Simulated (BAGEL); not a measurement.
# C3H3F (SMILES C=C[C]F) at UHF/3-21G (density fitting with qzvpp-jkfit)

Aim: the energy change on altering one bond length of C3H3F at UHF/3-21G (density fitting with qzvpp-jkfit), from 2 runs. 

The calculation is run with BAGEL 1.2.2.

### Step 1. The structure to begin with

C3H3F has 7 atoms, charge 0, and is taken as a triplet. SMILES: `C=C[C]F`. The coordinates come from a GFN2-xTB relaxation.

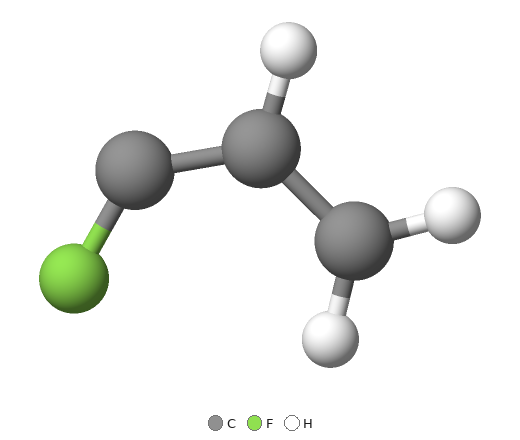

Viewed from a chosen angle; carbon grey, fluorine green, hydrogen white.

### Step 2. A single-point energy at UHF/3-21G (density fitting with qzvpp-jkfit)

File input.json:

```json
{ "bagel": [

{
  "title": "molecule",
  "basis": "3-21g",
  "df_basis": "qzvpp-jkfit",
  "angstrom": true,
  "geometry": [
    { "atom": "C", "xyz": [   -0.055490,    0.877360,   -0.361910 ] },
    { "atom": "C", "xyz": [    0.214470,   -0.103660,    0.571450 ] },
    { "atom": "C", "xyz": [    0.010420,   -1.429420,    0.386220 ] },
    { "atom": "F", "xyz": [   -0.467430,   -2.066430,   -0.667960 ] },
    { "atom": "H", "xyz": [   -0.459790,    0.631190,   -1.326290 ] },
    { "atom": "H", "xyz": [    0.137690,    1.908930,   -0.133130 ] },
    { "atom": "H", "xyz": [    0.620120,    0.182030,    1.531620 ] }
  ]
},
{ "title": "uhf", "charge": 0, "nopen": 2 },
{ "title": "print", "file": "orbitals.molden", "orbitals": true }

]}
```

Started as:

```bash
BAGEL_NUM_THREADS=1 BAGEL input.json > input.out
```

Output:

```text
* using 1 threads per process

  ===============================================================
  ===============================================================

  *** Geometry ***

  { "atom" : "C", "xyz" : [     -0.104861,      1.657970,     -0.683911 ] },
  { "atom" : "C", "xyz" : [      0.405290,     -0.195889,      1.079884 ] },
  { "atom" : "C", "xyz" : [      0.019691,     -2.701212,      0.729850 ] },
  { "atom" : "F", "xyz" : [     -0.883315,     -3.904987,     -1.262261 ] },
  { "atom" : "H", "xyz" : [     -0.868877,      1.192776,     -2.506325 ] },
  { "atom" : "H", "xyz" : [      0.260196,      3.607355,     -0.251579 ] },
  { "atom" : "H", "xyz" : [      1.171857,      0.343987,      2.894342 ] },

  Number of auxiliary basis functions:      356

  Since a DF basis is specified, we compute 2- and 3-index integrals:
    o Being stored without compression. Storage requirement is 0.005 GB

  Number of basis functions:       42
  Number of electrons      :       30

    * METHOD: MOLECULE                             0.21

  *** Open-shell HF ***

  === Nuclear Repulsion ===
   100.6677660901

      * DIIS with orbital gradients will be used.

  === UHF iteration (3-21g) ===
      0       -213.35956528          0.04754019           0.06
      1       -213.45580524          0.02668898           0.06
      2       -213.48450634          0.01526391           0.06
      3       -213.49593346          0.00287936           0.06
      4       -213.50162035          0.00123423           0.05
      5       -213.50294151          0.00056804           0.05
      6       -213.50365905          0.00013208           0.07
      7       -213.50373106          0.00005827           0.07
      8       -213.50374796          0.00002274           0.05
      9       -213.50375111          0.00000846           0.06
     10       -213.50375150          0.00000407           0.06
     11       -213.50375157          0.00000214           0.05
     12       -213.50375158          0.00000106           0.05
     13       -213.50375158          0.00000055           0.06
     14       -213.50375158          0.00000032           0.07
     15       -213.50375158          0.00000017           0.05
     16       -213.50375158          0.00000009           0.06
     17       -213.50375158          0.00000004           0.06
     18       -213.50375158          0.00000002           0.08
     19       -213.50375158          0.00000001           0.08
     20       -213.50375158          0.00000001           0.06
    * SCF iteration converged.

    * S^2 (UHF) is 2.2277

    * Permanent dipole moment:
           (   -0.182406,    -0.566326,    -0.320935) a.u.

    * METHOD: UHF                                  1.40

    * METHOD: PRINT                                0.00

  ===============================================================
```

Wall time 2.1 s (1 thread of Intel Xeon at 2.50GHz (Skylake/Cascade Lake), shared host).

### Step 3. The distorted shape, same level

File input.json:

```json
{ "bagel" : [

{
  "title" : "molecule",
  "basis" : "3-21g",
  "df_basis" : "qzvpp-jkfit",
  "angstrom" : true,
  "geometry" : [
    { "atom" : "C", "xyz" : [   -0.084472,    0.722597,   -0.396233 ] },
    { "atom" : "C", "xyz" : [    0.185488,   -0.258423,    0.537127 ] },
    { "atom" : "C", "xyz" : [   -0.018562,   -1.584183,    0.351897 ] },
    { "atom" : "F", "xyz" : [   -0.496412,   -2.221193,   -0.702283 ] },
    { "atom" : "H", "xyz" : [   -0.488772,    0.476427,   -1.360613 ] },
    { "atom" : "H", "xyz" : [    0.137690,    1.908930,   -0.133130 ] },
    { "atom" : "H", "xyz" : [    0.591138,    0.027267,    1.497297 ] }
  ]
},
{ "title" : "uhf", "nopen" : 2 },
{ "title" : "print", "file" : "orbitals.molden", "orbitals" : true }

]}
```

Started as:

```bash
BAGEL_NUM_THREADS=1 BAGEL input.json > input.out
```

Output:

```text
* using 1 threads per process

  ===============================================================
  ===============================================================

  *** Geometry ***

  { "atom" : "C", "xyz" : [     -0.159629,      1.365510,     -0.748772 ] },
  { "atom" : "C", "xyz" : [      0.350522,     -0.488349,      1.015023 ] },
  { "atom" : "C", "xyz" : [     -0.035077,     -2.993672,      0.664989 ] },
  { "atom" : "F", "xyz" : [     -0.938083,     -4.197446,     -1.327123 ] },
  { "atom" : "H", "xyz" : [     -0.923645,      0.900317,     -2.571186 ] },
  { "atom" : "H", "xyz" : [      0.260196,      3.607355,     -0.251579 ] },
  { "atom" : "H", "xyz" : [      1.117089,      0.051527,      2.829481 ] },

  Number of auxiliary basis functions:      356

  Since a DF basis is specified, we compute 2- and 3-index integrals:
    o Being stored without compression. Storage requirement is 0.005 GB

  Number of basis functions:       42
  Number of electrons      :       30

    * METHOD: MOLECULE                             0.28

  *** Open-shell HF ***

  === Nuclear Repulsion ===
   100.0815955053

      * DIIS with orbital gradients will be used.

  === UHF iteration (3-21g) ===
      0       -213.34862568          0.04663640           0.06
      1       -213.44304733          0.02585586           0.05
      2       -213.47068373          0.01492285           0.06
      3       -213.48162740          0.00288581           0.06
      4       -213.48735542          0.00117458           0.05
      5       -213.48865434          0.00054964           0.08
      6       -213.48936222          0.00013098           0.09
      7       -213.48944523          0.00005848           0.07
      8       -213.48946649          0.00002441           0.10
      9       -213.48947236          0.00001080           0.05
     10       -213.48947344          0.00000611           0.09
     11       -213.48947376          0.00000352           0.10
     12       -213.48947385          0.00000168           0.07
     13       -213.48947387          0.00000078           0.06
     14       -213.48947387          0.00000045           0.06
     15       -213.48947387          0.00000024           0.07
     16       -213.48947387          0.00000012           0.07
     17       -213.48947387          0.00000006           0.07
     18       -213.48947387          0.00000004           0.06
     19       -213.48947387          0.00000002           0.05
     20       -213.48947387          0.00000001           0.05
     21       -213.48947387          0.00000001           0.05
    * SCF iteration converged.

    * S^2 (UHF) is 2.2323

    * Permanent dipole moment:
           (   -0.179195,    -0.534134,    -0.320902) a.u.

    * METHOD: UHF                                  1.65

    * METHOD: PRINT                                0.00

  ===============================================================
```

Wall time 2.5 s (1 thread of Intel Xeon at 2.50GHz (Skylake/Cascade Lake), shared host).

### Step 4. Summary of results

Level: UHF/3-21G (density fitting with qzvpp-jkfit).

```
                                                         quantity          value
                                        first shape: total energy  -213.50375 Eh
                                       first shape: dipole moment         1.72 D
                                                first shape: ⟨S²⟩          2.228
                                    distorted shape: total energy  -213.48947 Eh
                                   distorted shape: dipole moment         1.65 D
                                            distorted shape: ⟨S²⟩          2.232
energy change with the C1–H6 bond stretched from 1.074 to 1.235 Å       0.389 eV
```

What this shows: With the C1–H6 bond stretched from 1.074 to 1.235 Å the energy rises by 0.39 eV (9.0 kcal/mol). The first shape isn't relaxed at this level, so the change isn't measured from a minimum. ⟨S²⟩ (first shape) is 2.23 where a pure triplet has 2.00: the reference is spin-contaminated. ⟨S²⟩ (distorted shape) is 2.23 where a pure triplet has 2.00: the reference is spin-contaminated.
